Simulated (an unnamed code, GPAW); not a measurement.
# An Al chain with one Cu atom in line: relaxation, then transmission at several levels, part 3 of 4

How well does an Al chain with one Cu atom in line conduct once its atoms have relaxed, and how much do cheaper levels lose?

GPAW 26.7.0 and the unnamed code; unnamed-code plane waves; relaxation of the junction with the lead ends held; PAW set soft_1 (the session's first sound run).

So far, transmission at the Fermi level (one spin): step 3 (plane-wave reference (PBE)) 1.06. Also open channels of the lead at the Fermi level (one spin): step 3 2.

### 4. Double-zeta polarised basis

The script solves lead and junction separately, takes H and S in the orbital basis, and joins semi-infinite leads through their self-energies; the dzp basis is the working standard.

This step: GPAW LCAO, PAW setups; Landauer transmission from Green's functions with principal layers (ASE), zero bias (GPAW 26.7.0).

Contents of run.py:

```python
import json
import numpy as np
from ase import Atoms
from ase.transport.calculators import TransportCalculator
from gpaw import GPAW, FermiDirac
from gpaw.lcao.tools import get_lcao_hamiltonian
from scipy.linalg import eigh

# The junction with lead layers at both ends, along the third cell vector
device = Atoms(
    ['Al', 'Al', 'Al', 'Al', 'Al', 'Al', 'Al', 'Cu', 'Al', 'Al', 'Al', 'Al', 'Al', 'Al', 'Al'],
    positions=[
        [4.50000, 4.50000, 1.20000],
        [4.50000, 4.50000, 3.60000],
        [4.50000, 4.50000, 6.00000],
        [4.50000, 4.50000, 8.40000],
        [4.50000, 4.50000, 10.80000],
        [3.84556, 3.79846, 13.09761],
        [4.43109, 4.40390, 15.53297],
        [4.50848, 4.48573, 17.92262],
        [4.42944, 4.40307, 20.31144],
        [3.84386, 3.80444, 22.74819],
        [4.50000, 4.50000, 25.04780],
        [4.50000, 4.50000, 27.44780],
        [4.50000, 4.50000, 29.84780],
        [4.50000, 4.50000, 32.24780],
        [4.50000, 4.50000, 34.64780]],
    cell=[[9.0, 0.0, 0.0], [0.0, 9.0, 0.0], [0.0, 0.0, 35.8478]],
    pbc=True)

# One principal layer of the lead: the first 4 atoms of the device
lead = Atoms(
    ['Al', 'Al', 'Al', 'Al'],
    positions=[
        [4.50000, 4.50000, 1.20000],
        [4.50000, 4.50000, 3.60000],
        [4.50000, 4.50000, 6.00000],
        [4.50000, 4.50000, 8.40000]],
    cell=[[9.0, 0.0, 0.0], [0.0, 9.0, 0.0], [0.0, 0.0, 9.6]],
    pbc=True)

settings = dict(mode='lcao', basis='dzp', xc='PBE', h=0.2,
                occupations=FermiDirac(0.1), maxiter=250,
                mixer=dict(beta=0.1, nmaxold=8, weight=100.0),
                convergence=dict(density=0.0001))
energies = np.arange(-2, 2 + 1e-9, 0.025)
eta = 0.0001
n1, n2 = 1, 1
# k and -k transmit alike, so half of the mesh across the current serves
mesh = [(i, j) for i in range(n1) for j in range(n2) if (i, j) <= (-i % n1, -j % n2)]
weights = np.array([1 if (i, j) == (-i % n1, -j % n2) else 2 for i, j in mesh]) / (n1 * n2)


def ground_state(atoms, size, txt):
    atoms.calc = GPAW(kpts={'size': size, 'gamma': True}, symmetry={'tolerance': 1e-3}, txt=txt, **settings)
    atoms.get_potential_energy()
    return atoms.calc.get_fermi_level()


def blocks(atoms, fermi, points, nz, cells):
    """H - E_F S and S between cell 0 and the cells above it, at each point across the current."""
    kz = np.arange(nz) / nz
    calc = atoms.calc.fixed_density(kpts=[(*k, z) for k in points for z in kz], symmetry='off', txt=None)
    H, S = get_lcao_hamiltonian(calc)
    H = (H - fermi * S).reshape(len(H), len(points), nz, *S.shape[1:])
    S = S.reshape(H.shape[1:])
    phases = [np.exp(-2j * np.pi * kz * R) / nz for R in cells]
    return [(np.einsum('skzij,z->ksij', H, p), np.einsum('kzij,z->kij', S, p)) for p in phases]


def pair(a, b):
    return np.block([[a, b], [b.T.conj(), a]])


def count_channels(h, s, cells, nk=240):
    """Half the number of times that the lead's bands cross each energy, unfolded to its shortest repeat."""
    b = len(h) // cells
    bands = []
    for k in (np.arange(nk + 1) + 0.5) / nk:
        hk, sk = h[:b, :b].copy(), s[:b, :b].copy()
        for R in range(1, cells):
            phase, block = np.exp(2j * np.pi * k * R), slice(R * b, (R + 1) * b)
            hk += h[:b, block] * phase + (h[:b, block] * phase).T.conj()
            sk += s[:b, block] * phase + (s[:b, block] * phase).T.conj()
        w, u = eigh(sk)
        x = u[:, w > 1e-5] / w[w > 1e-5]**0.5  # drop near-dependent combinations
        bands.append(np.r_[eigh(x.T.conj() @ hk @ x, eigvals_only=True), [1e9] * (w <= 1e-5).sum()])
    below = np.array(bands)[:, :, None] < energies
    return (below[1:] != below[:-1]).sum((0, 1)) / 2


fermi_lead = ground_state(lead, (1, 1, 12), 'lead.txt')
fermi_device = ground_state(device, (1, 1, 2), 'device.txt')
T, channels, eigen, tail, misfit, shifts = [], [], [], 0.0, 0.0, []
for first in range(0, len(mesh), 493):
    points = [(i / n1, j / n2) for i, j in mesh[first:first + 493]]
    (H0k, S0k), (H1k, S1k), (H2k, _) = blocks(lead, fermi_lead, points, 5, range(3))
    [(Hk, Sk)] = blocks(device, fermi_device, points, 2, [0])
    tail = max(tail, abs(H2k).max())
    for H0, S0, H1, S1, H, S in zip(H0k, S0k, H1k, S1k, Hk, Sk):
        n = len(S0)
        # Shift the lead onto the potential of the device's first layer
        shift = ((H[:, 0, 0] - H0[:, 0, 0]) / S0[0, 0]).real.mean()
        shifts.append(shift)
        misfit = max(misfit, abs(H[:, :n, :n] - H0 - shift * S0).max())
        Tk, Ck, Ek = [], [], []
        for s in range(len(H)):
            t = s % len(H0)  # a lead without moments serves both spins
            h1, s1 = pair(H0[t] + shift * S0, H1[t] + shift * S1), pair(S0, S1)
            leads = dict(h1=h1, s1=s1, energies=energies, eta=eta, eta1=eta, eta2=eta)
            calc = TransportCalculator(h=H[s], s=S, eigenchannels=3, **leads)
            Tk.append(calc.get_transmission())
            Ek.append(np.sort(calc.eigenchannels_ne, axis=0)[::-1])
            Ck.append(count_channels(h1, s1, 8))
        T.append(Tk)
        channels.append(Ck)
        eigen.append(Ek)
T, channels = np.array(T), np.array(channels)
mean, open_channels = np.einsum('kse,k->se', T, weights), np.einsum('kse,k->se', channels, weights)

print(f'basis functions: device {len(S)}, principal layer {n}')
print(f'Fermi level: lead {fermi_lead:.4f} eV, device {fermi_device:.4f} eV; lead shifted by {np.mean(shifts):.4f} eV')
print(f'largest coupling past the next layer {tail:.2e} eV, largest misfit of the first layer {misfit:.3f} eV')
print('  E-E_F (eV)   ' + 'T (one spin)  channels')
for e, t, c in zip(energies, mean.T, open_channels.T):
    print(f'{e:10.3f}  ', *[f'{x:11.4e}' for x in t], *[f'{x:9.4f}' for x in c])

kT = 8.617333e-5 * 300
fine = np.linspace(energies[0], energies[-1], 4001)
both = np.exp(np.interp(fine, energies, np.log(np.maximum(mean.sum(0) * 2 / len(mean), 1e-30))))
fermi = lambda mu: 1 / (1 + np.exp(np.clip((fine - mu) / kT, -200, 200)))
slope = fermi(0) * (1 - fermi(0)) / kT
G = np.trapezoid(both * slope, fine) / 2
seebeck = -np.trapezoid(both * slope * fine, fine) / (2 * G * 300) * 1e6
print(f'conductance at 300 K: {G:.5g} G0 a cell; thermopower {seebeck:.4g} uV/K')
bias = [0.1, 0.2, 0.5, 1.0, 1.5, 2.0]
current = [38.74 * np.trapezoid(both * (fermi(V / 2) - fermi(-V / 2)), fine) for V in bias]
for V, I in zip(bias, current):
    print(f'current from the zero-bias T(E) at {V} V: {I:.5g} uA')
zero = abs(energies).argmin()
json.dump(dict(energies=energies.tolist(), T=mean.tolist(), channels=open_channels.tolist(), G=G, seebeck=seebeck,
               bias=bias, current=current, tail=tail, misfit=misfit, shift=np.mean(shifts), n_device=len(S), n_lead=n,
               fermi=[fermi_lead, fermi_device], energy=device.get_potential_energy(),
               moments=device.get_magnetic_moments().tolist(), mesh=mesh, weights=weights.tolist(),
               T_k=T[:, :, zero].tolist(), eigen=np.array(eigen[0]).tolist()), open('result.json', 'w'))
```

On the command line:

```sh
$ OMP_NUM_THREADS=1 OPENBLAS_NUM_THREADS=1 python run.py
```

Log:

```text
basis functions: device 197, principal layer 52
Fermi level: lead -3.1259 eV, device -3.0129 eV; lead shifted by 0.0067 eV
largest coupling past the next layer 1.62e-15 eV, largest misfit of the first layer 0.023 eV
  E-E_F (eV)   T (one spin)  channels
    -2.000    7.3046e-02    1.0000
    -1.975    2.6813e-02    1.0000
    -1.950    4.1755e-03    1.0000
    -1.925    6.7649e-04    1.0000
    -1.900    1.1680e-02    1.0000
    -1.875    3.3203e-02    1.0000
    -1.850    6.2387e-02    1.0000
    -1.825    1.5109e-01    1.0000
    -1.800    1.3053e-01    1.0000
    -1.775    1.7060e-01    1.0000
    -1.750    2.1210e-01    1.0000
    -1.725    2.5506e-01    1.0000
    -1.700    2.9945e-01    1.0000
    -1.675    3.4537e-01    1.0000
    -1.650    3.9300e-01    1.0000
    -1.625    4.4257e-01    1.0000
[...]
1.825    1.4305e+00    3.0000
     1.850    1.4401e+00    3.0000
     1.875    1.4497e+00    3.0000
     1.900    1.4592e+00    3.0000
     1.925    1.4686e+00    3.0000
     1.950    1.4780e+00    3.0000
     1.975    1.4872e+00    3.0000
     2.000    1.4963e+00    3.0000
conductance at 300 K: 1.0158 G0 a cell; thermopower -1.799 uV/K
current from the zero-bias T(E) at 0.1 V: 7.8699 uA
current from the zero-bias T(E) at 0.2 V: 15.738 uA
current from the zero-bias T(E) at 0.5 V: 39.136 uA
current from the zero-bias T(E) at 1.0 V: 65.875 uA
current from the zero-bias T(E) at 1.5 V: 83.288 uA
current from the zero-bias T(E) at 2.0 V: 106.63 uA
```

Numbers from this step:

```
conductance                                    : 1.016 G₀
thermopower                                    : -1.799 μV/K
largest coupling past the next principal layer : 1.62e-15 eV
largest misfit of the first principal layer    : 0.02269 eV
shift that aligns the lead                     : 0.006666 eV
basis functions of the junction                : 197
basis functions of a principal layer           : 52
transmission at the Fermi level (one spin)     : 1.016
```

One spin. Table of transmission, zone mean by energy, zero at the Fermi level:

```tsv
energy (eV)	transmission, zone mean
-2.0000	0.0730
-1.7500	0.212
-1.5000	0.728
-1.3750	0.997
-1.2500	1.4e-7
-1.0000	6.0e-9
-0.7500	3.4e-10
-0.5000	6.7e-11
-0.2500	1.01
0.0000	1.02
0.1000	1.04
0.2500	0.988
0.5000	0.857
0.7500	0.991
1.0000	1.33
1.2500	1.29
1.5000	1.32
1.7500	1.40
2.0000	1.50
```

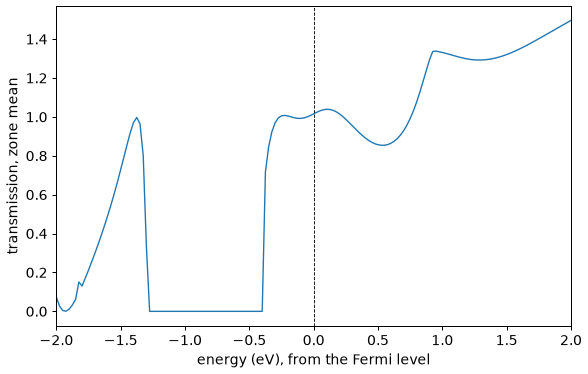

Transmission, zone mean against energy.

Crossings of the lead's bands, unfolded to its shortest repeat. The open channels, zone mean by energy, zero at the Fermi level:

```tsv
energy (eV)	open channels, zone mean
-2.000	1
-1.500	1
-1.000	0
-0.500	0
0.000	2
0.500	2
1.000	3
1.500	3
2.000	3
```

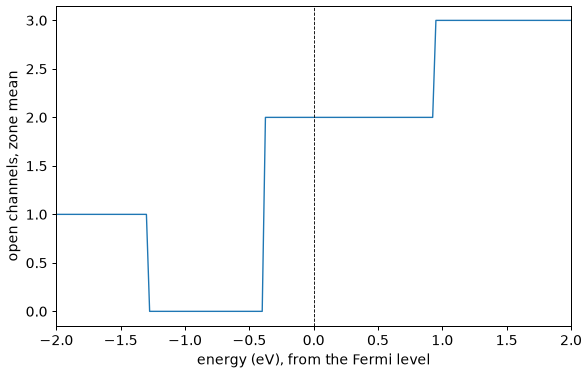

Open channels, zone mean against energy.

Not self-consistent under bias; the bias window is split evenly. Table of current through one cell, from the zero-bias transmission by bias:

```tsv
bias (V)	current through one cell, from the zero-bias transmission (μA)
0.100	7.87
0.200	15.7
0.500	39.1
1.000	65.9
1.500	83.3
2.000	107
```

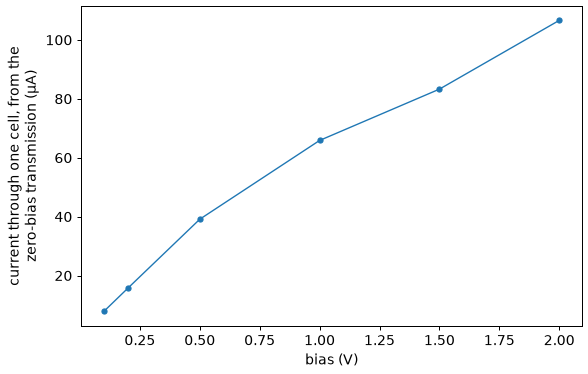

Current through one cell, from the zero-bias transmission, plotted against bias.

Transmission of the three most open eigenchannels against energy, zero at the Fermi level:

```tsv
energy (eV)	channel 1	channel 2	channel 3
-2.0000	0.0730	0	0
-1.7500	0.212	0	0
-1.5000	0.728	0	0
-1.2500	1.4e-7	0	0
-1.0000	6.0e-9	0	0
-0.7500	3.4e-10	0	0
-0.5000	6.6e-11	0	0
-0.2500	0.983	0.0227	0
0.0000	0.758	0.258	0
0.2500	0.542	0.445	0
0.5000	0.475	0.382	5.3e-12
0.7500	0.648	0.343	1.5e-10
1.0000	0.941	0.352	0.0388
1.2500	0.808	0.389	0.0967
1.5000	0.732	0.444	0.145
1.7500	0.680	0.500	0.222
2.0000	0.614	0.529	0.353
```

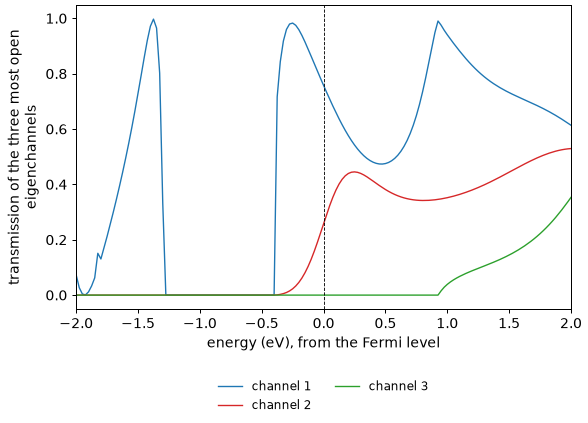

Transmission of the three most open eigenchannels against energy.

At the Fermi level T is 1.02 against 1.06 in plane waves. Couplings past the next layer reach 1.6e-15 eV, small enough to drop; the matrix elements of the cell's first layer differ from the bulk lead's by up to 0.023 eV. That layer keeps its own values in the calculation, and only beyond it is the lead taken as perfect. The Fermi levels of lead and junction count from different zeros of potential, one for each periodic cell; with both set to zero, the small remaining shift is what aligns them. By hand: G = 1.016 × 77.48 μS = 78.7 μS, a resistance of 12.7 kΩ; at 0.1 V a linear junction would pass 7.87 μA, and the integral over the bias window gives 7.87 μA. Mott's formula, S = -(π²/3)(k_B²T/e) d ln T/dE, has the prefactor 7.33 μV/K·eV at 300 K; T = 1.007 at -0.025 eV and 1.024 at 0.025 eV give a slope of 0.330 per eV and S = -2.42 μV/K, beside -1.80 μV/K from the thermal integral, which interpolates the same grid.

### 5. Single-zeta polarised basis

The second zeta is dropped, the polarisation orbitals stay.

Edit run.py of step 4 so:

```diff
@@ -41,3 +41,3 @@
 
-settings = dict(mode='lcao', basis='dzp', xc='PBE', h=0.2,
+settings = dict(mode='lcao', basis='szp(dzp)', xc='PBE', h=0.2,
                 occupations=FermiDirac(0.1), maxiter=250,
```

Log:

```text
basis functions: device 135, principal layer 36
Fermi level: lead -3.5823 eV, device -3.3901 eV; lead shifted by 0.0114 eV
largest coupling past the next layer 1.44e-15 eV, largest misfit of the first layer 0.024 eV
  E-E_F (eV)   T (one spin)  channels
    -2.000    2.8151e-04    1.0000
    -1.975    3.5667e-03    1.0000
    -1.950    1.5056e-02    1.0000
[...]
1.975    1.3622e+00    3.0000
     2.000    1.3701e+00    3.0000
conductance at 300 K: 0.98999 G0 a cell; thermopower -1.229 uV/K
current from the zero-bias T(E) at 0.1 V: 7.673 uA
current from the zero-bias T(E) at 0.2 V: 15.359 uA
current from the zero-bias T(E) at 0.5 V: 38.258 uA
current from the zero-bias T(E) at 1.0 V: 61.587 uA
current from the zero-bias T(E) at 1.5 V: 78.05 uA
current from the zero-bias T(E) at 2.0 V: 99.988 uA
```

This step gave:

* conductance: 0.9900 G₀
* largest coupling past the next principal layer: 1.44e-15 eV
* largest misfit of the first principal layer: 0.02444 eV
* shift that aligns the lead: 0.01136 eV
* basis functions of the junction: 135
* basis functions of a principal layer: 36
* transmission at the Fermi level (one spin): 0.9890

One spin. Table of transmission, zone mean by energy, zero at the Fermi level:

```tsv
energy (eV)	transmission, zone mean
-2.0000	2.8e-4
-1.7500	0.257
-1.5000	0.782
-1.4250	0.989
-1.2500	1.2e-8
-1.0000	9.6e-8
-0.7500	1.0e-10
-0.5000	3.9e-11
-0.2500	1.01
0.0000	0.989
0.2500	0.949
0.5000	0.792
0.7500	1.00
1.0000	1.17
1.2500	1.16
1.5000	1.20
1.7500	1.29
2.0000	1.37
```

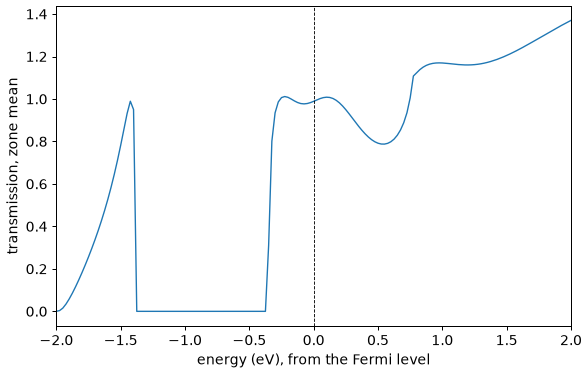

Transmission, zone mean, plotted against energy.

The conductance, 0.990 G₀, lies 2.5 % below that of the dzp run.

### 6. Minimal basis

One function for each valence shell of the setup, as for a first survey of a large system.

Edit run.py of step 5 so:

```diff
@@ -41,3 +41,3 @@
 
-settings = dict(mode='lcao', basis='szp(dzp)', xc='PBE', h=0.2,
+settings = dict(mode='lcao', basis='sz(dzp)', xc='PBE', h=0.2,
                 occupations=FermiDirac(0.1), maxiter=250,
```

Log:

```text
basis functions: device 62, principal layer 16
Fermi level: lead -3.8293 eV, device -3.5786 eV; lead shifted by 0.0167 eV
largest coupling past the next layer 1.04e-15 eV, largest misfit of the first layer 0.025 eV
  E-E_F (eV)   T (one spin)  channels
    -2.000    6.5163e-07    1.0000
    -1.975    4.7687e-03    1.0000
    -1.950    1.6867e-02    1.0000
[...]
1.975    1.0098e+00    3.0000
     2.000    1.0137e+00    3.0000
conductance at 300 K: 1.0136 G0 a cell; thermopower -0.3205 uV/K
current from the zero-bias T(E) at 0.1 V: 7.8521 uA
current from the zero-bias T(E) at 0.2 V: 15.696 uA
current from the zero-bias T(E) at 0.5 V: 38.933 uA
current from the zero-bias T(E) at 1.0 V: 65.422 uA
current from the zero-bias T(E) at 1.5 V: 81.242 uA
current from the zero-bias T(E) at 2.0 V: 100.02 uA
```

This step gave:

```
conductance                                    : 1.014 G₀
largest coupling past the next principal layer : 1.04e-15 eV
largest misfit of the first principal layer    : 0.02511 eV
shift that aligns the lead                     : 0.01665 eV
basis functions of the junction                : 62
basis functions of a principal layer           : 16
transmission at the Fermi level (one spin)     : 1.014
```

The conductance, 1.01 G₀, lies 0.2 % below that of the dzp run.

### 7. revPBE in the dzp basis: xc = "revPBE"

Back in the dzp basis, the functional changes from PBE to revPBE, to set the spread between functionals beside that between bases.

Edit run.py of step 6 so:

```diff
@@ -41,3 +41,3 @@
 
-settings = dict(mode='lcao', basis='sz(dzp)', xc='PBE', h=0.2,
+settings = dict(mode='lcao', basis='dzp', xc='revPBE', h=0.2,
                 occupations=FermiDirac(0.1), maxiter=250,
```

Log:

```text
basis functions: device 197, principal layer 52
Fermi level: lead -3.0756 eV, device -2.9589 eV; lead shifted by 0.0056 eV
largest coupling past the next layer 1.69e-15 eV, largest misfit of the first layer 0.021 eV
  E-E_F (eV)   T (one spin)  channels
    -2.000    1.2584e-01    1.0000
    -1.975    6.1080e-02    1.0000
    -1.950    2.0964e-02    1.0000
[...]
1.975    1.4554e+00    3.0000
     2.000    1.4641e+00    3.0000
conductance at 300 K: 0.99046 G0 a cell; thermopower -1.657 uV/K
current from the zero-bias T(E) at 0.1 V: 7.6758 uA
current from the zero-bias T(E) at 0.2 V: 15.36 uA
current from the zero-bias T(E) at 0.5 V: 38.34 uA
current from the zero-bias T(E) at 1.0 V: 64.747 uA
current from the zero-bias T(E) at 1.5 V: 81.733 uA
current from the zero-bias T(E) at 2.0 V: 104.15 uA
```

This step gave:

```yaml
conductance: 0.9905 G₀
thermopower: -1.657 μV/K
largest_coupling_past_the_next_principal_layer: 1.69e-15 eV
largest_misfit_of_the_first_principal_layer: 0.02133 eV
shift_that_aligns_the_lead: 0.005635 eV
basis_functions_of_the_junction: 197
basis_functions_of_a_principal_layer: 52
transmission_at_the_fermi_level_one_spin: 0.9898
```

One spin. Table of transmission, zone mean by energy, zero at the Fermi level:

```tsv
energy (eV)	transmission, zone mean
-2.0000	0.126
-1.7500	0.172
-1.5000	0.678
-1.3750	0.990
-1.2500	1.2e-7
-1.0000	5.1e-9
-0.7500	3.0e-10
-0.5000	5.6e-11
-0.2500	1.00
0.0000	0.990
0.1000	1.01
0.2500	0.967
0.5000	0.841
0.7500	0.956
1.0000	1.34
1.2500	1.28
1.5000	1.30
1.7500	1.37
2.0000	1.46
```

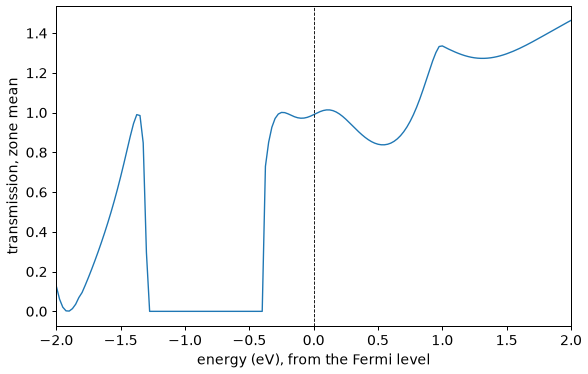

Transmission, zone mean against energy.

The conductance, 0.990 G₀, lies 2.5 % below that of the dzp run.

### 8. The structure as built: geometry = "as built"

The dzp basis with PBE on the structure as first built shows what the relaxation was worth.

Edit run.py of step 7 so:

```diff
@@ -17,7 +17,7 @@
         [4.50000, 4.50000, 10.80000],
-        [3.84556, 3.79846, 13.09761],
-        [4.43109, 4.40390, 15.53297],
-        [4.50848, 4.48573, 17.92262],
-        [4.42944, 4.40307, 20.31144],
-        [3.84386, 3.80444, 22.74819],
+        [4.50000, 4.50000, 13.20000],
+        [4.50000, 4.50000, 15.60000],
+        [4.50000, 4.50000, 17.92390],
+        [4.50000, 4.50000, 20.24780],
+        [4.50000, 4.50000, 22.64780],
         [4.50000, 4.50000, 25.04780],
@@ -41,3 +41,3 @@
 
-settings = dict(mode='lcao', basis='dzp', xc='revPBE', h=0.2,
+settings = dict(mode='lcao', basis='dzp', xc='PBE', h=0.2,
                 occupations=FermiDirac(0.1), maxiter=250,
```

Log:

```text
basis functions: device 197, principal layer 52
Fermi level: lead -3.1259 eV, device -3.0626 eV; lead shifted by 0.0049 eV
largest coupling past the next layer 1.62e-15 eV, largest misfit of the first layer 0.015 eV
  E-E_F (eV)   T (one spin)  channels
    -2.000    1.3545e-01    1.0000
    -1.975    8.2824e-02    1.0000
    -1.950    3.9879e-02    1.0000
[...]
1.975    1.5432e+00    3.0000
     2.000    1.5559e+00    3.0000
conductance at 300 K: 0.6215 G0 a cell; thermopower -8.201 uV/K
current from the zero-bias T(E) at 0.1 V: 4.783 uA
current from the zero-bias T(E) at 0.2 V: 9.3779 uA
current from the zero-bias T(E) at 0.5 V: 20.729 uA
current from the zero-bias T(E) at 1.0 V: 32.618 uA
current from the zero-bias T(E) at 1.5 V: 43.456 uA
current from the zero-bias T(E) at 2.0 V: 55.752 uA
```

Numbers from this step:

| Quantity | Value |
| --- | --- |
| conductance | 0.6215 G₀ |
| thermopower | -8.201 μV/K |
| largest coupling past the next principal layer | 1.62e-15 eV |
| largest misfit of the first principal layer | 0.01469 eV |
| shift that aligns the lead | 0.004930 eV |
| transmission at the Fermi level (one spin) | 0.6334 |

The conductance, 0.621 G₀, lies 39 % below that of the dzp run.

(Continued in part 4 of 4.)

[Logs are printed without paths, hosts, clocks, repeated set-up lines and the standing remarks that a program may print on its own settings, such as how far it seeks lower states.]

[Hosts, paths, dates, database ids (printed as entryN), source tags and the programs' standing remarks are cut or masked in the printed files.]
